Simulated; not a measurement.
Molecular dynamics of GeSiH$_{6}$O (part 1 of 3)

GeSiH$_{6}$O, computed with RKS PBE0-D4/def2-SVP.

It belongs to a series of runs on one base structure; here: dynamics from the highest image of the converged band. Figures and captions count atoms from 1; the log counts them from 0 in places.

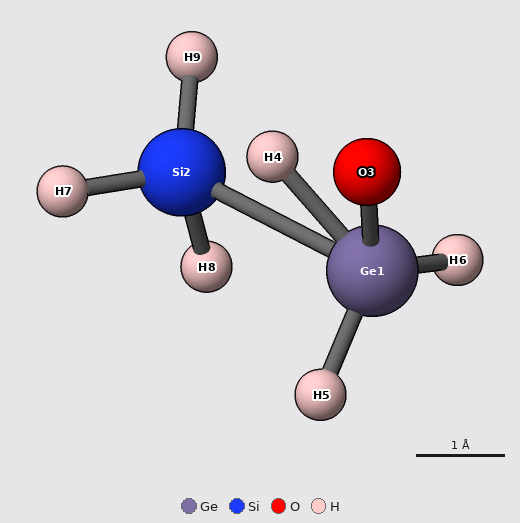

**Figure 1.** The input geometry (ball-and-stick view, seen at a tilt; atoms are numbered from 1 in the order of the input). Sticks mark near contacts. Bond lengths as drawn: Ge–H 1.55 to 1.75 Å, Ge–O 1.70 Å, Ge–Si 2.76 Å and H–Si 1.49 to 1.50 Å.

**The input**
```yaml
crystal:
  periodic: [false, false, false]
  atoms:
    - { symbol: Ge, position_ang: [-1.142769, 0.873249, -0.332354] }
    - { symbol: Si, position_ang: [1.013107, -0.762267, 0.217163] }
    - { symbol: O, position_ang: [-1.584782, 0.946581, 1.302739] }
    - { symbol: H, position_ang: [-0.340016, 0.095077, 1.011803] }
    - { symbol: H, position_ang: [-0.329742, 1.985238, -1.035469] }
    - { symbol: H, position_ang: [-1.828078, -0.070672, -1.347649] }
    - { symbol: H, position_ang: [2.233266, -0.1842, 0.851236] }
    - { symbol: H, position_ang: [1.174315, -0.696143, -1.274784] }
    - { symbol: H, position_ang: [0.804697, -2.186866, 0.607415] }
basis:
  gaussian: { orbitals: def2-SVP }
hamiltonian:
  xc: pbe0
  dispersion: d4
md:
  timestep: 0.5
  n_steps: 200
  ensemble: nve
  temperature: 300.0
  initial_velocities: maxwell_boltzmann
  seed: 10825
```

Launch command:
```bash
dft run input.yaml --threads 2 --pin off --max-ram 3072MiB --backend cpu --events-out ev --progress --plain --runs-dir out
```

**Log**
```
Engine: dft, x86_64-unknown-linux-gnu
Functional definition: PBE0
  parameter a = 0.25
  parameter kappa = 0.804
  parameter beta = 0.06672455060314922
  exchange = (1 - a)*pbe_x(kappa = kappa, mu = beta*pi^2/3) + a*exact_x
  correlation = pbe_c(beta = beta)
986 factors; integrals over basis functions are off by at most 2.9e-4 eV
mean field evaluation 1: about -66506.0916 eV, gradient 6.1e1 eV
mean field evaluation 2: about -66389.5836 eV, gradient 1.8e2 eV
mean field evaluation 4: about -66513.0880 eV, gradient 1.2e1 eV
mean field evaluation 8: about -66513.3144 eV, gradient 1.7e-1 eV
mean field -66513.31446388 eV, -2444.3192222038 hartree, gradient 3.7e-5 eV, S^2 0.000000; 0 other end points of the search recorded, 0 dependent functions left out
the calculation of the forces begins
reference -66513.31449112 eV, -2444.3192232046 hartree; 30, 30 occupied and 64, 64 virtual orbitals, 986 factors
md step     0: t =     0.00 fs  T =   300.0 K  F+E_penalty+E_count = -66513.45326138 eV  E_kin = 0.271446 eV  conserved = -66513.18181539 eV  (25 SCF iters)
these checks for a lower state are left out or cut short: starts, cluster_reference, orbital_swaps, neighbouring_geometries, increment
986 factors; integrals over basis functions are off by at most 2.9e-4 eV
mean field evaluation 16: about -66513.2999 eV, gradient 7.9e-1 eV
mean field -66513.31034279 eV, -2444.3190707566 hartree, gradient 1.4e-5 eV, S^2 0.000000; 0 other end points of the search recorded, 0 dependent functions left out
the calculation of the forces begins
reference -66513.31037006 eV, -2444.3190717586 hartree; 30, 30 occupied and 64, 64 virtual orbitals, 986 factors
md step     1: t =     0.50 fs  T =   295.4 K  F+E_penalty+E_count = -66513.44905546 eV  E_kin = 0.267296 eV  conserved = -66513.18175919 eV  (30 SCF iters)
[... from here on the SCF iterations and repeated set-up lines of each step are left out, up to the last step ...]
md step     2: t =     1.00 fs  T =   282.5 K  F+E_penalty+E_count = -66513.43724267 eV  E_kin = 0.255605 eV  conserved = -66513.18163756 eV  (30 SCF iters)
md step     3: t =     1.50 fs  T =   263.3 K  F+E_penalty+E_count = -66513.41969610 eV  E_kin = 0.238224 eV  conserved = -66513.18147256 eV  (30 SCF iters)
md step     4: t =     2.00 fs  T =   240.6 K  F+E_penalty+E_count = -66513.39898886 eV  E_kin = 0.217699 eV  conserved = -66513.18128972 eV  (30 SCF iters)
md step     5: t =     2.50 fs  T =   217.6 K  F+E_penalty+E_count = -66513.37799920 eV  E_kin = 0.196887 eV  conserved = -66513.18111201 eV  (31 SCF iters)
md step     6: t =     3.00 fs  T =   197.4 K  F+E_penalty+E_count = -66513.35954142 eV  E_kin = 0.178583 eV  conserved = -66513.18095878 eV  (31 SCF iters)
md step     7: t =     3.50 fs  T =   182.6 K  F+E_penalty+E_count = -66513.34605635 eV  E_kin = 0.165212 eV  conserved = -66513.18084450 eV  (30 SCF iters)
md step     8: t =     4.00 fs  T =   175.3 K  F+E_penalty+E_count = -66513.33938304 eV  E_kin = 0.158605 eV  conserved = -66513.18077762 eV  (31 SCF iters)
md step     9: t =     4.50 fs  T =   176.7 K  F+E_penalty+E_count = -66513.34061950 eV  E_kin = 0.159858 eV  conserved = -66513.18076131 eV  (31 SCF iters)
md step    10: t =     5.00 fs  T =   187.1 K  F+E_penalty+E_count = -66513.35006783 eV  E_kin = 0.169273 eV  conserved = -66513.18079459 eV  (31 SCF iters)
md step    11: t =     5.50 fs  T =   206.0 K  F+E_penalty+E_count = -66513.36725194 eV  E_kin = 0.186378 eV  conserved = -66513.18087366 eV  (31 SCF iters)
md step    12: t =     6.00 fs  T =   232.1 K  F+E_penalty+E_count = -66513.39099227 eV  E_kin = 0.210000 eV  conserved = -66513.18099271 eV  (30 SCF iters)
md step    13: t =     6.50 fs  T =   263.5 K  F+E_penalty+E_count = -66513.41951935 eV  E_kin = 0.238375 eV  conserved = -66513.18114433 eV  (30 SCF iters)
md step    14: t =     7.00 fs  T =   297.6 K  F+E_penalty+E_count = -66513.45061009 eV  E_kin = 0.269288 eV  conserved = -66513.18132207 eV  (31 SCF iters)
md step    15: t =     7.50 fs  T =   331.8 K  F+E_penalty+E_count = -66513.48172315 eV  E_kin = 0.300204 eV  conserved = -66513.18151865 eV  (30 SCF iters)
md step    16: t =     8.00 fs  T =   362.9 K  F+E_penalty+E_count = -66513.51013372 eV  E_kin = 0.328404 eV  conserved = -66513.18172952 eV  (27 SCF iters)
md step    17: t =     8.50 fs  T =   388.0 K  F+E_penalty+E_count = -66513.53306034 eV  E_kin = 0.351115 eV  conserved = -66513.18194497 eV  (30 SCF iters)
md step    18: t =     9.00 fs  T =   404.2 K  F+E_penalty+E_count = -66513.54784232 eV  E_kin = 0.365696 eV  conserved = -66513.18214629 eV  (30 SCF iters)
md step    19: t =     9.50 fs  T =   408.9 K  F+E_penalty+E_count = -66513.55224253 eV  E_kin = 0.369946 eV  conserved = -66513.18229620 eV  (31 SCF iters)
md step    20: t =    10.00 fs  T =   400.8 K  F+E_penalty+E_count = -66513.54498966 eV  E_kin = 0.362650 eV  conserved = -66513.18233984 eV  (28 SCF iters)
md step    21: t =    10.50 fs  T =   380.6 K  F+E_penalty+E_count = -66513.52658396 eV  E_kin = 0.344374 eV  conserved = -66513.18220994 eV  (27 SCF iters)
md step    22: t =    11.00 fs  T =   351.9 K  F+E_penalty+E_count = -66513.50022637 eV  E_kin = 0.318368 eV  conserved = -66513.18185788 eV  (29 SCF iters)
md step    23: t =    11.50 fs  T =   321.7 K  F+E_penalty+E_count = -66513.47240889 eV  E_kin = 0.291105 eV  conserved = -66513.18130410 eV  (29 SCF iters)
md step    24: t =    12.00 fs  T =   300.4 K  F+E_penalty+E_count = -66513.45244636 eV  E_kin = 0.271767 eV  conserved = -66513.18067939 eV  (29 SCF iters)
md step    25: t =    12.50 fs  T =   298.6 K  F+E_penalty+E_count = -66513.45038387 eV  E_kin = 0.270173 eV  conserved = -66513.18021070 eV  (29 SCF iters)
md step    26: t =    13.00 fs  T =   324.3 K  F+E_penalty+E_count = -66513.47355166 eV  E_kin = 0.293426 eV  conserved = -66513.18012602 eV  (29 SCF iters)
md step    27: t =    13.50 fs  T =   378.7 K  F+E_penalty+E_count = -66513.52321085 eV  E_kin = 0.342695 eV  conserved = -66513.18051618 eV  (30 SCF iters)
md step    28: t =    14.00 fs  T =   455.3 K  F+E_penalty+E_count = -66513.59325011 eV  E_kin = 0.411985 eV  conserved = -66513.18126498 eV  (26 SCF iters)
md step    29: t =    14.50 fs  T =   541.4 K  F+E_penalty+E_count = -66513.67193308 eV  E_kin = 0.489825 eV  conserved = -66513.18210844 eV  (26 SCF iters)
md step    30: t =    15.00 fs  T =   622.3 K  F+E_penalty+E_count = -66513.74584998 eV  E_kin = 0.563073 eV  conserved = -66513.18277707 eV  (26 SCF iters, 3 dispersion substeps)
md step    31: t =    15.50 fs  T =   686.2 K  F+E_penalty+E_count = -66513.80401576 eV  E_kin = 0.620901 eV  conserved = -66513.18311498 eV  (26 SCF iters, 3 dispersion substeps)
md step    32: t =    16.00 fs  T =   726.4 K  F+E_penalty+E_count = -66513.84035783 eV  E_kin = 0.657249 eV  conserved = -66513.18310842 eV  (27 SCF iters, 3 dispersion substeps)
md step    33: t =    16.50 fs  T =   741.9 K  F+E_penalty+E_count = -66513.85410014 eV  E_kin = 0.671259 eV  conserved = -66513.18284093 eV  (27 SCF iters, 3 dispersion substeps)
md step    34: t =    17.00 fs  T =   736.3 K  F+E_penalty+E_count = -66513.84863158 eV  E_kin = 0.666202 eV  conserved = -66513.18242920 eV  (27 SCF iters, 3 dispersion substeps)
md step    35: t =    17.50 fs  T =   716.0 K  F+E_penalty+E_count = -66513.82978618 eV  E_kin = 0.647810 eV  conserved = -66513.18197663 eV  (27 SCF iters, 3 dispersion substeps)
md step    36: t =    18.00 fs  T =   688.2 K  F+E_penalty+E_count = -66513.80424222 eV  E_kin = 0.622684 eV  conserved = -66513.18155788 eV  (26 SCF iters, 3 dispersion substeps)
md step    37: t =    18.50 fs  T =   660.0 K  F+E_penalty+E_count = -66513.77835008 eV  E_kin = 0.597137 eV  conserved = -66513.18121302 eV  (26 SCF iters, 3 dispersion substeps)
md step    38: t =    19.00 fs  T =   637.1 K  F+E_penalty+E_count = -66513.75744194 eV  E_kin = 0.576483 eV  conserved = -66513.18095922 eV  (26 SCF iters, 3 dispersion substeps)
md step    39: t =    19.50 fs  T =   624.1 K  F+E_penalty+E_count = -66513.74550506 eV  E_kin = 0.564706 eV  conserved = -66513.18079888 eV  (25 SCF iters, 3 dispersion substeps)
md step    40: t =    20.00 fs  T =   623.7 K  F+E_penalty+E_count = -66513.74509256 eV  E_kin = 0.564365 eV  conserved = -66513.18072767 eV  (26 SCF iters, 3 dispersion substeps)
md step    41: t =    20.50 fs  T =   637.3 K  F+E_penalty+E_count = -66513.75736071 eV  E_kin = 0.576622 eV  conserved = -66513.18073880 eV  (26 SCF iters, 3 dispersion substeps)
md step    42: t =    21.00 fs  T =   664.6 K  F+E_penalty+E_count = -66513.78216387 eV  E_kin = 0.601340 eV  conserved = -66513.18082423 eV  (26 SCF iters, 3 dispersion substeps)
md step    43: t =    21.50 fs  T =   704.2 K  F+E_penalty+E_count = -66513.81817583 eV  E_kin = 0.637199 eV  conserved = -66513.18097676 eV  (26 SCF iters, 3 dispersion substeps)
md step    44: t =    22.00 fs  T =   753.6 K  F+E_penalty+E_count = -66513.86302262 eV  E_kin = 0.681835 eV  conserved = -66513.18118775 eV  (26 SCF iters, 3 dispersion substeps)
md step    45: t =    22.50 fs  T =   809.0 K  F+E_penalty+E_count = -66513.91343826 eV  E_kin = 0.731991 eV  conserved = -66513.18144689 eV  (26 SCF iters, 3 dispersion substeps)
md step    46: t =    23.00 fs  T =   866.2 K  F+E_penalty+E_count = -66513.96545060 eV  E_kin = 0.783710 eV  conserved = -66513.18174055 eV  (26 SCF iters, 3 dispersion substeps)
md step    47: t =    23.50 fs  T =   920.1 K  F+E_penalty+E_count = -66514.01460970 eV  E_kin = 0.832559 eV  conserved = -66513.18205111 eV  (25 SCF iters, 3 dispersion substeps)
md step    48: t =    24.00 fs  T =   965.9 K  F+E_penalty+E_count = -66514.05627484 eV  E_kin = 0.873924 eV  conserved = -66513.18235134 eV  (25 SCF iters, 3 dispersion substeps)
md step    49: t =    24.50 fs  T =   998.5 K  F+E_penalty+E_count = -66514.08603910 eV  E_kin = 0.903435 eV  conserved = -66513.18260366 eV  (25 SCF iters, 3 dispersion substeps)
md step    50: t =    25.00 fs  T =  1014.2 K  F+E_penalty+E_count = -66514.10038592 eV  E_kin = 0.917637 eV  conserved = -66513.18274887 eV  (25 SCF iters, 3 dispersion substeps)
md step    51: t =    25.50 fs  T =  1011.2 K  F+E_penalty+E_count = -66514.09764385 eV  E_kin = 0.914925 eV  conserved = -66513.18271869 eV  (25 SCF iters, 3 dispersion substeps)
md step    52: t =    26.00 fs  T =   990.9 K  F+E_penalty+E_count = -66514.07905280 eV  E_kin = 0.896603 eV  conserved = -66513.18244936 eV  (26 SCF iters, 3 dispersion substeps)
md step    53: t =    26.50 fs  T =   959.0 K  F+E_penalty+E_count = -66514.04961739 eV  E_kin = 0.867693 eV  conserved = -66513.18192394 eV  (26 SCF iters, 3 dispersion substeps)
md step    54: t =    27.00 fs  T =   925.0 K  F+E_penalty+E_count = -66514.01817355 eV  E_kin = 0.836951 eV  conserved = -66513.18122255 eV  (26 SCF iters, 3 dispersion substeps)
md step    55: t =    27.50 fs  T =   901.2 K  F+E_penalty+E_count = -66513.99598981 eV  E_kin = 0.815445 eV  conserved = -66513.18054463 eV  (26 SCF iters, 3 dispersion substeps)
md step    56: t =    28.00 fs  T =   899.1 K  F+E_penalty+E_count = -66513.99366511 eV  E_kin = 0.813514 eV  conserved = -66513.18015101 eV  (25 SCF iters, 3 dispersion substeps)
md step    57: t =    28.50 fs  T =   925.0 K  F+E_penalty+E_count = -66514.01722238 eV  E_kin = 0.836990 eV  conserved = -66513.18023202 eV  (26 SCF iters, 3 dispersion substeps)
md step    58: t =    29.00 fs  T =   977.6 K  F+E_penalty+E_count = -66514.06532677 eV  E_kin = 0.884543 eV  conserved = -66513.18078345 eV  (25 SCF iters, 3 dispersion substeps)
md step    59: t =    29.50 fs  T =  1047.5 K  F+E_penalty+E_count = -66514.12937162 eV  E_kin = 0.947772 eV  conserved = -66513.18159933 eV  (25 SCF iters, 3 dispersion substeps)
md step    60: t =    30.00 fs  T =  1120.8 K  F+E_penalty+E_count = -66514.19654035 eV  E_kin = 1.014152 eV  conserved = -66513.18238823 eV  (26 SCF iters, 3 dispersion substeps)
md step    61: t =    30.50 fs  T =  1183.9 K  F+E_penalty+E_count = -66514.25417857 eV  E_kin = 1.071258 eV  conserved = -66513.18292040 eV  (26 SCF iters, 3 dispersion substeps)
md step    62: t =    31.00 fs  T =  1227.0 K  F+E_penalty+E_count = -66514.29333593 eV  E_kin = 1.110228 eV  conserved = -66513.18310837 eV  (26 SCF iters, 3 dispersion substeps)
md step    63: t =    31.50 fs  T =  1245.9 K  F+E_penalty+E_count = -66514.31027279 eV  E_kin = 1.127286 eV  conserved = -66513.18298671 eV  (26 SCF iters, 3 dispersion substeps)
md step    64: t =    32.00 fs  T =  1241.6 K  F+E_penalty+E_count = -66514.30607571 eV  E_kin = 1.123417 eV  conserved = -66513.18265889 eV  (26 SCF iters, 3 dispersion substeps)
md step    65: t =    32.50 fs  T =  1219.0 K  F+E_penalty+E_count = -66514.28520004 eV  E_kin = 1.102965 eV  conserved = -66513.18223543 eV  (26 SCF iters, 3 dispersion substeps)
md step    66: t =    33.00 fs  T =  1184.8 K  F+E_penalty+E_count = -66514.25380066 eV  E_kin = 1.071995 eV  conserved = -66513.18180547 eV  (26 SCF iters, 3 dispersion substeps)
md step    67: t =    33.50 fs  T =  1146.0 K  F+E_penalty+E_count = -66514.21834023 eV  E_kin = 1.036913 eV  conserved = -66513.18142689 eV  (26 SCF iters, 3 dispersion substeps)
md step    68: t =    34.00 fs  T =  1109.1 K  F+E_penalty+E_count = -66514.18464550 eV  E_kin = 1.003517 eV  conserved = -66513.18112892 eV  (26 SCF iters, 3 dispersion substeps)
md step    69: t =    34.50 fs  T =  1079.2 K  F+E_penalty+E_count = -66514.15737837 eV  E_kin = 0.976455 eV  conserved = -66513.18092339 eV  (26 SCF iters, 3 dispersion substeps)
md step    70: t =    35.00 fs  T =  1059.9 K  F+E_penalty+E_count = -66514.13980247 eV  E_kin = 0.958992 eV  conserved = -66513.18081003 eV  (25 SCF iters, 3 dispersion substeps)
md step    71: t =    35.50 fs  T =  1053.2 K  F+E_penalty+E_count = -66514.13374806 eV  E_kin = 0.952966 eV  conserved = -66513.18078218 eV  (25 SCF iters, 3 dispersion substeps)
md step    72: t =    36.00 fs  T =  1059.7 K  F+E_penalty+E_count = -66514.13969351 eV  E_kin = 0.958863 eV  conserved = -66513.18083037 eV  (26 SCF iters, 3 dispersion substeps)
md step    73: t =    36.50 fs  T =  1078.6 K  F+E_penalty+E_count = -66514.15690837 eV  E_kin = 0.975963 eV  conserved = -66513.18094495 eV  (26 SCF iters, 3 dispersion substeps)
md step    74: t =    37.00 fs  T =  1108.0 K  F+E_penalty+E_count = -66514.18361674 eV  E_kin = 1.002503 eV  conserved = -66513.18111376 eV  (26 SCF iters, 3 dispersion substeps)
md step    75: t =    37.50 fs  T =  1144.8 K  F+E_penalty+E_count = -66514.21717525 eV  E_kin = 1.035848 eV  conserved = -66513.18132766 eV  (26 SCF iters, 3 dispersion substeps)
md step    76: t =    38.00 fs  T =  1185.5 K  F+E_penalty+E_count = -66514.25424405 eV  E_kin = 1.072669 eV  conserved = -66513.18157515 eV  (26 SCF iters, 3 dispersion substeps)
md step    77: t =    38.50 fs  T =  1225.8 K  F+E_penalty+E_count = -66514.29097609 eV  E_kin = 1.109130 eV  conserved = -66513.18184634 eV  (26 SCF iters, 3 dispersion substeps)
md step    78: t =    39.00 fs  T =  1261.1 K  F+E_penalty+E_count = -66514.32321812 eV  E_kin = 1.141091 eV  conserved = -66513.18212702 eV  (27 SCF iters, 3 dispersion substeps)
md step    79: t =    39.50 fs  T =  1286.9 K  F+E_penalty+E_count = -66514.34676961 eV  E_kin = 1.164373 eV  conserved = -66513.18239627 eV  (26 SCF iters, 3 dispersion substeps)
md step    80: t =    40.00 fs  T =  1298.8 K  F+E_penalty+E_count = -66514.35776379 eV  E_kin = 1.175147 eV  conserved = -66513.18261688 eV  (26 SCF iters, 3 dispersion substeps)
md step    81: t =    40.50 fs  T =  1293.7 K  F+E_penalty+E_count = -66514.35328214 eV  E_kin = 1.170554 eV  conserved = -66513.18272797 eV  (29 SCF iters, 3 dispersion substeps)
md step    82: t =    41.00 fs  T =  1270.6 K  F+E_penalty+E_count = -66514.33227541 eV  E_kin = 1.149620 eV  conserved = -66513.18265571 eV  (28 SCF iters, 3 dispersion substeps)
md step    83: t =    41.50 fs  T =  1231.5 K  F+E_penalty+E_count = -66514.29665654 eV  E_kin = 1.114320 eV  conserved = -66513.18233627 eV  (29 SCF iters, 3 dispersion substeps)
md step    84: t =    42.00 fs  T =  1183.0 K  F+E_penalty+E_count = -66514.25214227 eV  E_kin = 1.070373 eV  conserved = -66513.18176972 eV  (29 SCF iters, 3 dispersion substeps)
md step    85: t =    42.50 fs  T =  1135.0 K  F+E_penalty+E_count = -66514.20808295 eV  E_kin = 1.027013 eV  conserved = -66513.18106962 eV  (28 SCF iters, 3 dispersion substeps)
md step    86: t =    43.00 fs  T =  1099.8 K  F+E_penalty+E_count = -66514.17560213 eV  E_kin = 0.995141 eV  conserved = -66513.18046099 eV  (28 SCF iters, 3 dispersion substeps)
md step    87: t =    43.50 fs  T =  1087.5 K  F+E_penalty+E_count = -66514.16415444 eV  E_kin = 0.983961 eV  conserved = -66513.18019368 eV  (28 SCF iters, 3 dispersion substeps)
md step    88: t =    44.00 fs  T =  1102.4 K  F+E_penalty+E_count = -66514.17783376 eV  E_kin = 0.997436 eV  conserved = -66513.18039736 eV  (28 SCF iters, 3 dispersion substeps)
md step    89: t =    44.50 fs  T =  1141.1 K  F+E_penalty+E_count = -66514.21346154 eV  E_kin = 1.032463 eV  conserved = -66513.18099892 eV  (28 SCF iters, 3 dispersion substeps)
md step    90: t =    45.00 fs  T =  1193.5 K  F+E_penalty+E_count = -66514.26167759 eV  E_kin = 1.079917 eV  conserved = -66513.18176073 eV  (28 SCF iters, 3 dispersion substeps)
md step    91: t =    45.50 fs  T =  1246.7 K  F+E_penalty+E_count = -66514.31046604 eV  E_kin = 1.128049 eV  conserved = -66513.18241690 eV  (28 SCF iters, 3 dispersion substeps)
md step    92: t =    46.00 fs  T =  1289.1 K  F+E_penalty+E_count = -66514.34917496 eV  E_kin = 1.166380 eV  conserved = -66513.18279501 eV  (28 SCF iters, 3 dispersion substeps)
md step    93: t =    46.50 fs  T =  1313.4 K  F+E_penalty+E_count = -66514.37121659 eV  E_kin = 1.188357 eV  conserved = -66513.18285976 eV  (29 SCF iters, 3 dispersion substeps)
md step    94: t =    47.00 fs  T =  1317.5 K  F+E_penalty+E_count = -66514.37477964 eV  E_kin = 1.192107 eV  conserved = -66513.18267277 eV  (27 SCF iters, 3 dispersion substeps)
md step    95: t =    47.50 fs  T =  1303.8 K  F+E_penalty+E_count = -66514.36201968 eV  E_kin = 1.179681 eV  conserved = -66513.18233842 eV  (29 SCF iters, 3 dispersion substeps)
md step    96: t =    48.00 fs  T =  1277.2 K  F+E_penalty+E_count = -66514.33755981 eV  E_kin = 1.155607 eV  conserved = -66513.18195298 eV  (29 SCF iters, 3 dispersion substeps)
md step    97: t =    48.50 fs  T =  1243.8 K  F+E_penalty+E_count = -66514.30701536 eV  E_kin = 1.125425 eV  conserved = -66513.18159005 eV  (29 SCF iters, 3 dispersion substeps)
md step    98: t =    49.00 fs  T =  1209.7 K  F+E_penalty+E_count = -66514.27585917 eV  E_kin = 1.094574 eV  conserved = -66513.18128555 eV  (27 SCF iters, 3 dispersion substeps)
md step    99: t =    49.50 fs  T =  1180.0 K  F+E_penalty+E_count = -66514.24874343 eV  E_kin = 1.067683 eV  conserved = -66513.18106011 eV  (28 SCF iters, 3 dispersion substeps)
md step   100: t =    50.00 fs  T =  1158.5 K  F+E_penalty+E_count = -66514.22914854 eV  E_kin = 1.048232 eV  conserved = -66513.18091674 eV  (28 SCF iters, 3 dispersion substeps)
md step   101: t =    50.50 fs  T =  1147.7 K  F+E_penalty+E_count = -66514.21929228 eV  E_kin = 1.038441 eV  conserved = -66513.18085118 eV  (29 SCF iters, 3 dispersion substeps)
md step   102: t =    51.00 fs  T =  1148.7 K  F+E_penalty+E_count = -66514.22018347 eV  E_kin = 1.039329 eV  conserved = -66513.18085425 eV  (29 SCF iters, 3 dispersion substeps)
```

Time and hardware: the PBE0-D4/def2-SVP dynamics run behind this (9 atoms in its input) took 7.4 min of wall time on 2 threads of Intel Xeon Platinum 8375C (Ice Lake), with a peak memory of 0.21 GiB. The host was shared, and the program was a development build.
